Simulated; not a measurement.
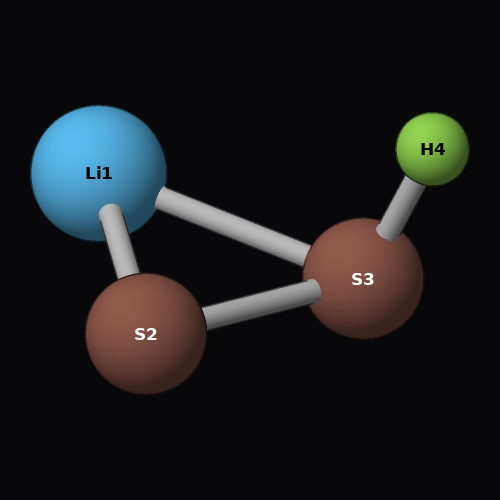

The questions are on Mulliken charges. The computed structure is the end point of a PBE-D4/def2-SVP optimisation. No frequency run is at hand to confirm it as a minimum. Method: RKS PBE-D4/def2-SVP.

List the Mulliken charges.

```tsv
atom	value (e)
Li1	0.50
S2	−0.43
S3	−0.16
H4	0.09
```

Mulliken values depend strongly on the basis set and can even reverse the polarity of a bond.

Time and hardware: the run behind this (4 atoms in its input) needed 6 s of wall time on 2 threads of Arm Neoverse V1. The host was shared with other jobs. The program was a development build.
